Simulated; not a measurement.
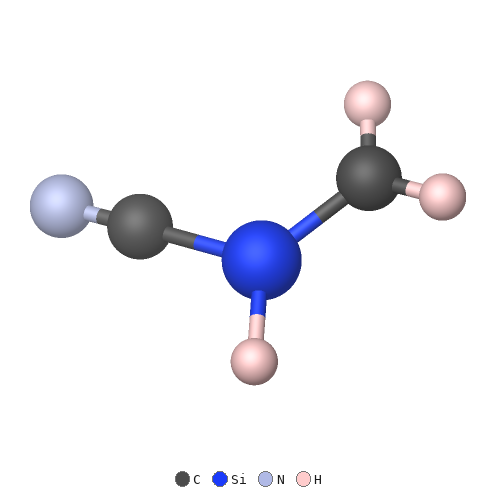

The computed structure is the end point of a PBE-D4/def2-SVP optimisation. No frequency run is at hand to confirm it as a minimum. Level of theory: RKS PBE-D4/def2-SVP.

Estimate the dipole moment.

3.00 D.

Give the dispersion correction at this level.

−13.2 kJ/mol.

Timing: the run behind this (7 atoms in its input) took 3.1 s of wall time on 2 threads of Intel Xeon 6975P-C. The host was shared, and the program was a development build.
